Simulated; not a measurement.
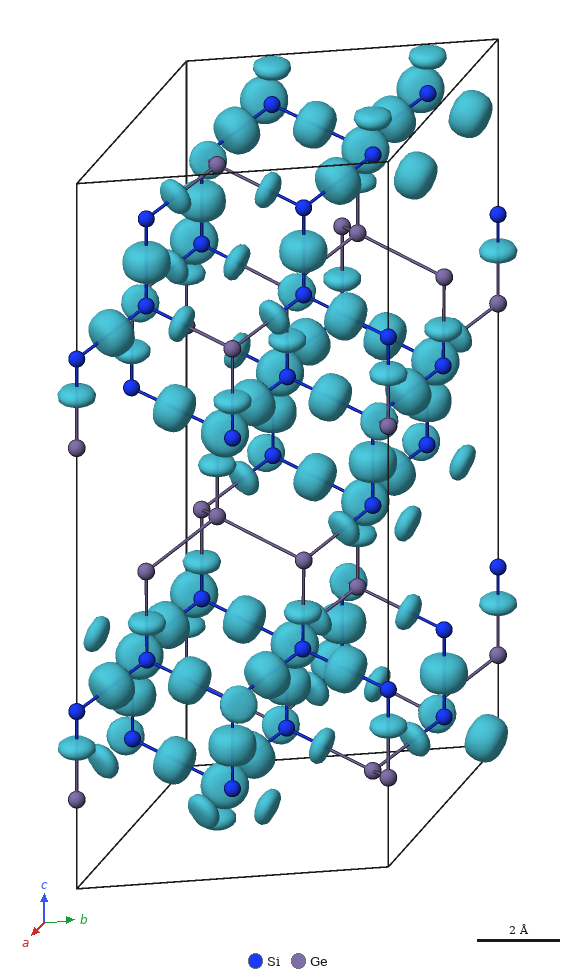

Si11Ge5. Isosurface of the ELF at 0.85 (cyan), seen at an oblique angle. Only the valence region is drawn (cores and ρ < 0.01 e/Å³ removed). Sticks mark near contacts.

Space group R3m; a generated structure, not necessarily the stable one.

Computed with an electronic-structure code, DFT PBEsol, scalar-relativistic, plane waves, PAW.

### What do the ELF domains correspond to?

At this value the surface marks out 42 regions between bonded Ge–Si atoms (shared pairs) and 45 regions between bonded Si–Si atoms (shared pairs), counted in one cell of 48 atoms. Any copies at cell faces, edges or corners count once.

Values along some short contacts:
Si–Si (2.36 Å): the ELF peaks at about 0.95 between the atoms, as expected for localised, covalent bonding. Si–Ge (2.38 Å): the ELF peaks at about 0.90 between the atoms, as expected for a covalent bond.

Run time: a run of the calculation behind this (16 atoms in its input) took 37 s of wall time on 4 threads of Arm Neoverse V1, with a peak memory of 1.1 GiB. The host was shared, and the program was a development build.
